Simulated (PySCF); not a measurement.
# C5H9FS2: runs on many settings, part 2 of 3

PySCF 2.14.0. Atoms count from 0. Earlier steps stand in the parts before.

## (5) Indirect couplings: LDA/6-311G** in acetonitrile

What the job is given:

```
{"job": {"kind": "j", "xc": "LDA", "basis": "6-311G**", "solvent": "acetonitrile"}, "charge": 0, "multiplicity": 1}
C     -0.790963    -1.368121    -0.672314
C     -0.463243    -0.450130     0.497616
F     -0.814911    -1.132600     1.669349
C      1.036746    -0.150011     0.633869
C      1.637446     0.661049    -0.504239
S      0.928944     2.347610    -0.554389
S     -0.992615     1.833381    -0.987212
C     -1.325387     0.813841     0.486077
H     -0.131350    -2.232249    -0.670147
H     -0.688722    -0.835975    -1.613359
H     -1.817360    -1.715350    -0.578386
H      1.189047     0.385204     1.575167
H      1.562824    -1.105360     0.708144
H      2.704487     0.804603    -0.343121
H      1.478616     0.194582    -1.475286
H     -2.379768     0.545792     0.442068
H     -1.140789     1.415764     1.376252
```

Method: LDA/6-311G** indirect spin-spin coupling, non-relativistic, IEF-PCM acetonitrile.

The log of the run:

```text
coarse grid: 15344 points
cycle   1  E = -1087.0111409288  dE =  7.087e-01  |g| = 7.361e-01  |ddm| = 3.501e+00
cycle   2  E = -1086.8671308833  dE =  1.440e-01  |g| = 1.096e+00  |ddm| = 1.450e+00
cycle   3  E = -1087.1079702359  dE = -2.408e-01  |g| = 1.461e-01  |ddm| = 9.854e-01
cycle   4  E = -1087.1105436836  dE = -2.573e-03  |g| = 8.752e-02  |ddm| = 2.107e-01
cycle   5  E = -1087.1120776845  dE = -1.534e-03  |g| = 1.353e-02  |ddm| = 7.354e-02
cycle   6  E = -1087.1121132412  dE = -3.556e-05  |g| = 6.552e-03  |ddm| = 2.629e-02
cycle   7  E = -1087.1121210501  dE = -7.809e-06  |g| = 2.085e-03  |ddm| = 7.610e-03
final grid: 139488 points
cycle   8  E = -1087.1253277303  dE = -7.309e-05  |g| = 7.204e-03  |ddm| = 5.604e-02
cycle   9  E = -1087.1253097269  dE =  1.800e-05  |g| = 1.221e-02  |ddm| = 1.459e-02
cycle  10  E = -1087.1253381368  dE = -2.841e-05  |g| = 1.548e-03  |ddm| = 9.860e-03
cycle  11  E = -1087.1253384734  dE = -3.366e-07  |g| = 6.518e-04  |ddm| = 2.005e-03
cycle  12  E = -1087.1253385472  dE = -7.376e-08  |g| = 1.308e-04  |ddm| = 4.778e-04
cycle  13  E = -1087.1253385507  dE = -3.539e-09  |g| = 4.490e-05  |ddm| = 1.462e-04
cycle  14  E = -1087.1253385512  dE = -4.673e-10  |g| = 1.328e-05  |ddm| = 5.635e-05
converged SCF energy = -1087.1253385512

Indirect spin-spin couplings (Hz)
  i      j    bonds     total        FC       PSO       DSO        SD
  0 C    1 C    1     23.364    24.452    -1.406     0.318         -
  0 C    2 F    2     10.590    12.779    -2.534     0.057     0.288
  0 C    3 C    2      2.281     2.469    -0.235     0.047         -
  0 C    4 C    3     -0.450    -0.429    -0.063     0.042         -
  0 C    5 S    4      0.268     0.237     0.040    -0.009         -
  0 C    6 S    3      0.519     0.641    -0.132     0.010         -
  0 C    7 C    2      2.490     2.642    -0.209     0.057         -
  0 C    8 H    1     93.510    91.458     1.162     0.890         -
  0 C    9 H    1     91.807    89.742     1.108     0.957         -
  0 C   10 H    1     92.742    90.679     1.161     0.901         -
  0 C   11 H    3      3.990     4.066     0.307    -0.383         -
  0 C   12 H    3      2.259     2.221    -0.107     0.144         -
  0 C   13 H    4     -0.329    -0.298     0.195    -0.226         -
  0 C   14 H    4      0.239     0.120    -0.254     0.373         -
  0 C   15 H    3      2.442     2.366    -0.090     0.166         -
  0 C   16 H    3      3.610     3.672     0.323    -0.386         -
  1 C    2 F    1   -218.708  -263.645    24.710     1.130    19.099
  1 C    3 C    1     22.033    22.889    -1.211     0.355         -
  1 C    4 C    2     -1.076    -0.967    -0.208     0.100         -
  1 C    5 S    3      1.764     1.800    -0.047     0.011         -
  1 C    6 S    2     -0.641    -0.292    -0.372     0.023         -
  1 C    7 C    1     22.830    23.542    -1.079     0.367         -
  1 C    8 H    2     -2.952    -2.842    -0.271     0.161         -
  1 C    9 H    2      1.516     1.344    -0.078     0.251         -
  1 C   10 H    2     -3.770    -3.699    -0.241     0.169         -
  1 C   11 H    2     -3.385    -3.416    -0.246     0.277         -
  1 C   12 H    2     -3.719    -3.674    -0.293     0.249         -
  1 C   13 H    3      5.866     5.854     0.247    -0.236         -
  1 C   14 H    3      1.440     1.284    -0.145     0.301         -
  1 C   15 H    2     -3.004    -3.007    -0.229     0.231         -
  1 C   16 H    2     -1.735    -1.791    -0.193     0.249         -
  2 F    3 C    2     10.942    13.624    -2.931     0.163     0.086
  2 F    4 C    3      6.703     4.207     1.493    -0.211     1.213
  2 F    5 S    4     -0.676     0.249    -0.777    -0.060    -0.089
  2 F    6 S    3     -3.754    -7.592     1.563    -0.068     2.342
  2 F    7 C    2      7.383    11.465    -3.456     0.196    -0.823
  2 F    8 H    3      2.385     1.899     0.836    -0.040    -0.310
  2 F    9 H    3     35.747    37.154     0.384    -1.734    -0.057
  2 F   10 H    3     11.916    11.550     0.527     0.372    -0.533
  2 F   11 H    3      7.334     7.028     0.243     0.604    -0.541
  2 F   12 H    3      7.295     6.934     0.531     0.361    -0.531
  2 F   13 H    4      0.887     0.586     1.224    -1.078     0.155
  2 F   14 H    4     -0.603    -0.160     0.535    -0.974    -0.005
  2 F   15 H    3      6.059     5.606     0.600     0.332    -0.479
  2 F   16 H    3      4.540     4.218     0.304     0.467    -0.450
  3 C    4 C    1     17.615    18.095    -0.763     0.282         -
  3 C    5 S    2     -0.132     0.011    -0.155     0.012         -
  3 C    6 S    3      1.158     1.160    -0.006     0.004         -
  3 C    7 C    2      0.416     0.534    -0.193     0.075         -
  3 C    8 H    3      3.121     3.081    -0.171     0.211         -
  3 C    9 H    3     -0.193    -0.194    -0.086     0.086         -
  3 C   10 H    3      4.942     5.021     0.276    -0.355         -
  3 C   11 H    1     95.584    93.706     0.675     1.204         -
  3 C   12 H    1     95.537    93.640     0.753     1.144         -
  3 C   13 H    2     -0.927    -0.933    -0.024     0.030         -
  3 C   14 H    2      0.183     0.120     0.004     0.059         -
  3 C   15 H    3      2.627     2.697     0.281    -0.350         -
  3 C   16 H    3      1.837     1.746    -0.133     0.224         -
  4 C    5 S    1    -18.387   -18.857     0.421     0.050         -
  4 C    6 S    2     -0.257    -0.333     0.070     0.006         -
  4 C    7 C    3     -0.094    -0.084    -0.046     0.036         -
  4 C    9 H    4      0.652     0.582    -0.273     0.344         -
  4 C   10 H    4      0.333     0.367     0.214    -0.248         -
  4 C   11 H    2     -3.142    -3.163    -0.074     0.095         -
  4 C   12 H    2      1.223     1.099     0.059     0.066         -
  4 C   13 H    1    104.056   102.558     0.450     1.048         -
  4 C   14 H    1    109.367   107.912     0.313     1.143         -
  4 C   16 H    4      0.531     0.512     0.047    -0.029         -
  5 S    7 C    2      0.196    -0.179     0.367     0.008         -
  5 S    9 H    5      0.202    -0.006     0.203     0.006         -
  5 S   11 H    3      0.807     0.848    -0.090     0.049         -
  5 S   12 H    3      2.732     2.921    -0.093    -0.096         -
  5 S   13 H    2      7.491     7.236     0.254     0.000         -
  5 S   14 H    2      0.813     0.883    -0.068    -0.002         -
  5 S   15 H    3      0.829     0.974    -0.024    -0.121         -
  5 S   16 H    3      0.144    -0.031     0.124     0.050         -
  6 S    7 C    1    -19.196   -19.680     0.429     0.055         -
  6 S    8 H    4      0.346     0.383     0.028    -0.065         -
  6 S    9 H    4      0.657     0.721    -0.189     0.126         -
  6 S   10 H    4     -0.150    -0.103    -0.038    -0.009         -
  6 S   11 H    4      0.361     0.142     0.257    -0.038         -
  6 S   12 H    4      0.791     0.754     0.129    -0.092         -
  6 S   13 H    3      1.000     1.192    -0.067    -0.125         -
  6 S   14 H    3     -0.059    -0.105     0.001     0.044         -
  6 S   15 H    2      7.576     7.242     0.323     0.011         -
  6 S   16 H    2      0.955     0.930     0.020     0.004         -
  7 C    8 H    3      6.628     6.671     0.305    -0.348         -
  7 C    9 H    3      0.856     0.808    -0.164     0.212         -
  7 C   10 H    3      2.255     2.208    -0.119     0.166         -
  7 C   11 H    3      1.763     1.679    -0.155     0.240         -
  7 C   12 H    3      2.849     2.902     0.284    -0.336         -
  7 C   13 H    4     -0.614    -0.524     0.206    -0.296         -
  7 C   14 H    4      0.775     0.773     0.044    -0.042         -
  7 C   15 H    1    104.263   102.720     0.336     1.206         -
  7 C   16 H    1    109.666   108.178     0.236     1.252         -
  8 H    9 H    2     -7.423    -7.501     2.050    -1.972         -
  8 H   10 H    2     -7.243    -7.268     2.077    -2.052         -
  8 H   12 H    4      0.372    -0.047    -1.607     2.026         -
  8 H   14 H    5      0.313     0.003    -0.794     1.104         -
  8 H   16 H    4      2.144     2.372     1.546    -1.775         -
  9 H   10 H    2     -8.341    -8.458     1.986    -1.868         -
  9 H   11 H    4     -0.437    -0.243     1.305    -1.500         -
  9 H   14 H    5      0.673    -0.050    -2.320     3.043         -
 10 H   11 H    4      1.617     1.853     1.506    -1.742         -
 10 H   12 H    4     -0.312    -0.169     1.081    -1.224         -
 10 H   13 H    5     -0.284    -0.070     1.218    -1.432         -
 10 H   15 H    4      0.459    -0.013    -1.364     1.836         -
 10 H   16 H    4     -0.171    -0.039     1.171    -1.302         -
 11 H   12 H    2     -7.862    -8.053     1.542    -1.351         -
 11 H   13 H    3      2.416     2.201     0.051     0.164         -
 11 H   14 H    3      8.786     9.016     2.078    -2.307         -
 11 H   15 H    4     -0.366    -0.237     1.134    -1.263         -
 11 H   16 H    4      0.449    -0.135    -1.574     2.158         -
 12 H   13 H    3      3.452     3.277     0.015     0.160         -
 12 H   14 H    3      1.377     1.190     0.176     0.012         -
 12 H   15 H    4      1.021     1.262     1.505    -1.746         -
 12 H   16 H    4     -0.340    -0.233     1.169    -1.277         -
 13 H   14 H    2     -8.021    -8.270     1.945    -1.696         -
 13 H   15 H    5      0.610     0.989     1.325    -1.705         -
 13 H   16 H    5     -0.173     0.046     0.742    -0.961         -
 14 H   15 H    5     -0.281    -0.025     0.847    -1.104         -
 14 H   16 H    5     -0.377    -0.100     0.969    -1.246         -
 15 H   16 H    2     -7.515    -7.851     1.713    -1.377         -
```

Wall time 15 s (1 thread of Arm Neoverse V2, shared host); peak memory 0.86 GiB.

This basis has no tight s functions, so the Fermi-contact terms are rough.

Couplings of 1 Hz or more over one to four bonds, nine at most for each number, with means over like pairs (isotopes 13C, 19F, 1H, 33S):

```
   pair  bonds  J (Hz)  Fermi contact (Hz)  dihedral (°)
  C1–F2      1  -218.7              -263.6             –
 C7–H16      1   109.7               108.2             –
 C4–H14      1   109.4               107.9             –
 C7–H15      1   104.3               102.7             –
 C4–H13      1   104.1               102.6             –
 C3–H11      1    95.6                93.7             –
 C3–H12      1    95.5                93.6             –
  C0–H8      1    92.7                90.6             –
  C0–C1      1    23.4                24.5             –
  F2–C3      2    10.9                13.6             –
  C0–F2      2    10.6                12.8             –
H13–H14      2    -8.0                -8.3             –
H11–H12      2    -7.9                -8.1             –
  H8–H9      2    -7.7                -7.7             –
 S6–H15      2     7.6                 7.2             –
H15–H16      2    -7.5                -7.9             –
 S5–H13      2     7.5                 7.2             –
  F2–C7      2     7.4                11.5             –
  F2–H8      3    16.7                16.9             –
H11–H14      3     8.8                 9.0          -178
 F2–H11      3     7.3                 7.0           -55
 F2–H12      3     7.3                 6.9            61
  F2–C4      3     6.7                 4.2          -177
 F2–H15      3     6.1                 5.6           -62
 C1–H13      3     5.9                 5.9          -178
 F2–H16      3     4.5                 4.2            59
 C0–H11      3     4.0                 4.1          -172
H12–H15      4     1.0                 1.3             –
```

Means hide unlike values in this fixed geometry: F2–H8 from 2.4 to 35.7 Hz. They hold only if the pairs exchange fast.

The spin-dipole term was solved for some atoms only; pairs without it lack that part.

The response was solved for the nuclei of C, F, H alone, so couplings that need other nuclei can be missing.

Quadrupole couplings from the field gradients of the same density:

```
atom  isotope  eQq/h (MHz)     η
  S6      33S         49.1  0.60
  S5      33S         48.0  0.63
```

Shifts (PBE0/pcSseg-1, scaled to CDCl3) and these couplings together give the proton spectrum at 300 MHz below.

1H NMR δ 2.87 (dd, J = 7.5, 4.5 Hz, 1H), 2.86 (ddd, J = 8.8, 8.0, 1.4 Hz, 1H), 2.59 (ddd, J = 8.0, 3.5, 2.4 Hz, 1H), 2.57 (ddd, J = 7.5, 6.1, 1.0 Hz, 1H), 2.11 (m, 1H), 1.97 (m, 1H), 1.67 (d, J = 16.7 Hz, 3H).

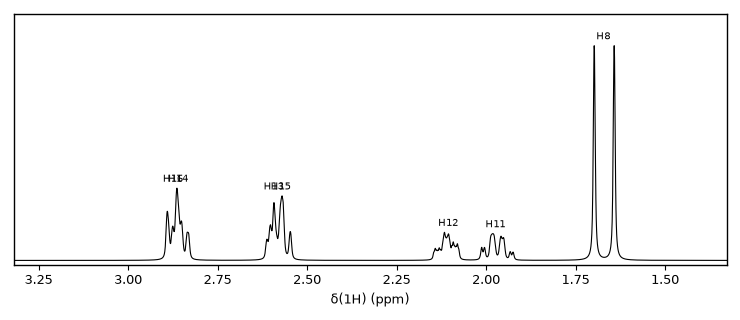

Simulated proton spectrum at 300 MHz, by exact diagonalisation of each spin system; lines 1.2 Hz wide, exchangeable protons uncoupled.

(Continued in part 3 of 3.)
